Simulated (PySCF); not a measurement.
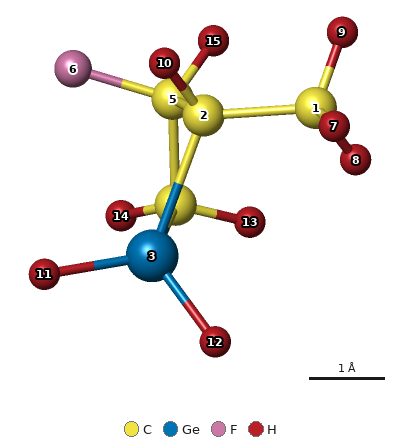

Figure 1. The structure as given in the input (ball-and-stick view, seen at a tilt; atoms are numbered from 1 in the order of the input). Sticks mark near contacts. Bond lengths as drawn: C–C 1.52 to 1.53 Å, C–F 1.39 Å, C–Ge 1.99 to 2.01 Å, C–H 1.09 to 1.10 Å and Ge–H 1.50 to 1.51 Å.

## Run report: C4H9FGe, NMR shielding calculation

System: C4H9FGe, SMILES C[C@@H]1[GeH2][CH2][C@H]1F.
Method: GIAO LC-wPBE/pcSseg-1 NMR shielding, non-relativistic, gas phase (PySCF 2.14.0).

The geometry comes from this level: GFN2-xTB. Figures and captions count atoms from 1; the log counts them from 0 in places.

## Input
```
{"job": {"kind": "nmr", "xc": "LC-wPBE", "basis": "pcSseg-1", "pop": false}, "charge": 0, "multiplicity": 1}
C     -1.665287     0.078140    -0.680802
C     -0.693895     0.202608     0.477965
Ge     0.921284     1.329284     0.090073
C      1.443661    -0.559047    -0.269300
C      0.259599    -0.993381     0.594510
F      0.701773    -1.032205     1.909007
H     -2.260708     0.985337    -0.768516
H     -1.130530    -0.071903    -1.618488
H     -2.340370    -0.764730    -0.533498
H     -1.238124     0.350238     1.410901
H      1.604661     1.978114     1.261824
H      0.875442     2.308131    -1.062124
H      1.298880    -0.857455    -1.304888
H      2.387339    -0.964689     0.084752
H     -0.168139    -1.980453     0.386670
```

The first line tells a small driver script what to run in PySCF; the rest is the geometry in Å.

Launched with:
```bash
OMP_NUM_THREADS=1 python <driver script> task.json out
```

## Output
```
coarse grid: 55688 points
cycle   1  E = -2333.8954765387  dE =  2.129e-01  |g| = 1.044e+00  |ddm| = 3.415e+00
cycle   2  E = -2333.9113821517  dE = -1.591e-02  |g| = 9.729e-01  |ddm| = 9.369e-01
cycle   3  E = -2333.9972708174  dE = -8.589e-02  |g| = 7.872e-02  |ddm| = 5.013e-01
cycle   4  E = -2333.9981269607  dE = -8.561e-04  |g| = 3.569e-02  |ddm| = 6.583e-02
cycle   5  E = -2333.9983115926  dE = -1.846e-04  |g| = 8.399e-03  |ddm| = 2.924e-02
cycle   6  E = -2333.9983243808  dE = -1.279e-05  |g| = 1.850e-03  |ddm| = 1.025e-02
cycle   7  E = -2333.9983251729  dE = -7.921e-07  |g| = 4.123e-04  |ddm| = 2.231e-03
final grid: 117824 points
cycle   8  E = -2333.9981847457  dE = -7.844e-07  |g| = 3.552e-04  |ddm| = 1.815e-03
cycle   9  E = -2333.9981847598  dE = -1.410e-08  |g| = 2.934e-04  |ddm| = 5.211e-04
cycle  10  E = -2333.9981847754  dE = -1.553e-08  |g| = 4.199e-05  |ddm| = 1.988e-04
cycle  11  E = -2333.9981847757  dE = -3.283e-10  |g| = 1.816e-05  |ddm| = 6.218e-05
```

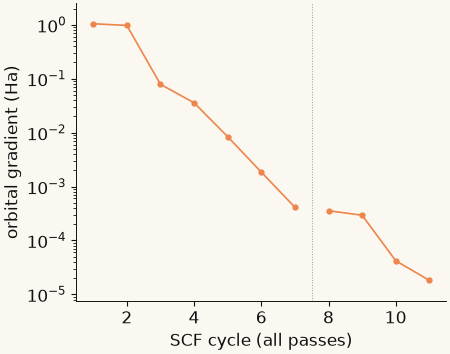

Figure 2. Convergence of the self-consistent field: orbital gradient against the SCF cycle. The dotted line marks the change from a coarse to the final integration grid. The first 7 cycles use a coarse grid, the final grid takes over at cycle 8, and the field converges after 11 cycles in all.

```
converged SCF energy = -2333.9981847757

GIAO shielding tensors (ppm)
atom      isotropic    diamagn.    paramagn.     s11        s22        s33       span
  0 C      175.546     245.765     -70.219    163.203    174.306    189.129     25.926
  1 C      152.237     248.679     -96.442    134.529    145.221    176.962     42.432
  2 Ge    1444.202    2755.603   -1311.402   1369.719   1436.001   1526.884    157.165
  3 C      167.501     251.082     -83.581    145.517    159.726    197.261     51.744
  4 C       89.892     246.938    -157.046     61.927     72.625    135.122     73.194
  5 F      364.520     476.172    -111.651    324.836    372.646    396.079     71.243
  6 H       30.331      29.051       1.280     25.425     27.844     37.724     12.299
  7 H       30.612      30.206       0.406     25.865     30.478     35.493      9.628
  8 H       30.380      29.212       1.168     25.291     27.639     38.210     12.920
  9 H       29.526      31.778      -2.251     24.729     28.634     35.216     10.487
 10 H       26.906      29.240      -2.333     20.499     22.223     37.997     17.499
 11 H       27.293      28.970      -1.677     21.170     22.054     38.654     17.485
 12 H       29.824      30.568      -0.743     26.021     27.548     35.904      9.884
 13 H       29.899      30.073      -0.175     26.004     26.286     37.406     11.401
 14 H       26.905      31.018      -4.113     22.977     27.236     30.502      7.525
```

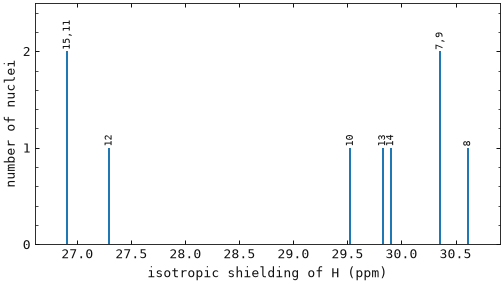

Figure 3. Isotropic shieldings of the hydrogen nuclei in this fixed geometry, labelled by atom number; shielding grows to the right, so chemical shift grows to the left. The least shielded is H15 (26.9 ppm), the most shielded H8 (30.6 ppm).

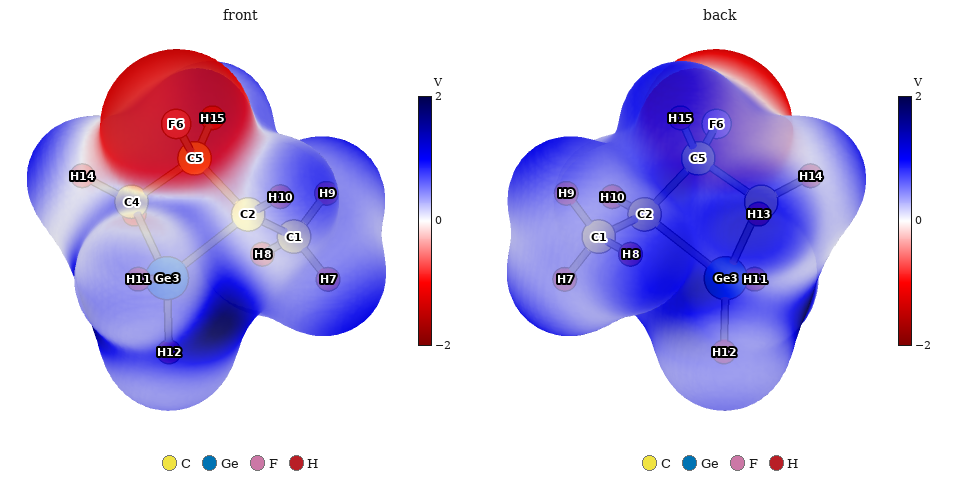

Figure 4. The electrostatic potential painted on the density surface at 0.004 e/bohr³, seen at a tilt and from behind; the colour scale runs from red (negative) to blue (positive). A positive charge is drawn to the negative regions and a negative charge to the positive ones. Its dipole moment is 1.85 D.

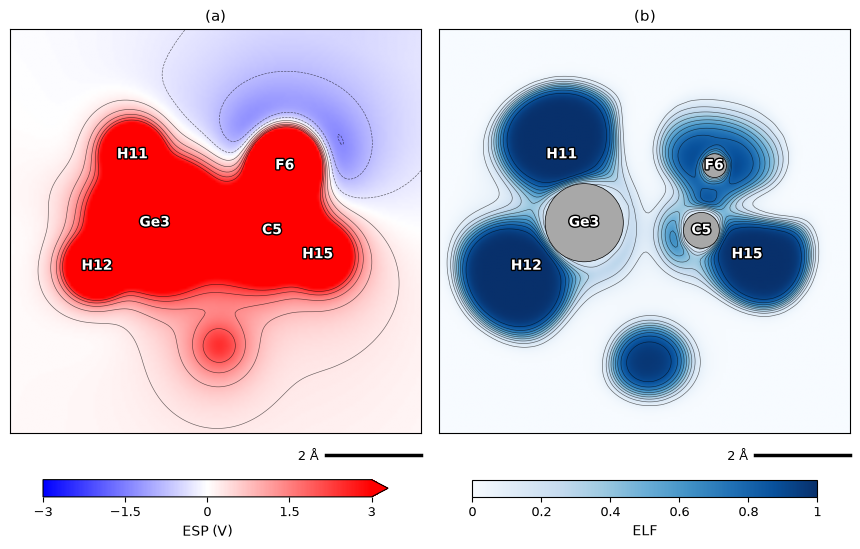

Figure 5. (a) molecular electrostatic potential; (b) electron localisation function on the plane of atoms H11, Ge3 and H12. Grey discs, where drawn, cover atomic cores. The section cuts through Ge, C, F and H sites. Ge–H (1.50 Å): the ELF climbs to about 1 towards the hydrogen.

## Key numbers

| quantity | value |
| --- | --- |
| outcome | converged |
| total energy | −2333.998185 hartree |
| HOMO | −10.41 eV |
| LUMO | 2.62 eV |
| dipole moment | 1.85 D |
| isotropic shielding, C | 89.9 to 175.5 ppm |
| isotropic shielding, Ge | 1444.2 ppm |
| isotropic shielding, F | 364.5 ppm |
| isotropic shielding, H | 26.9 to 30.6 ppm |
| hardware | 1 CPU thread, shared host |
| wall time | 37 s |
| peak memory | 0.81 GiB |

## Notes

Settings chosen away from the usual ones: LC-wPBE/pcSseg-1. Spin–orbit coupling is left out, which matters for the heavy atoms.

Hardware: one thread of Arm Neoverse V2. The machine was shared with other jobs.
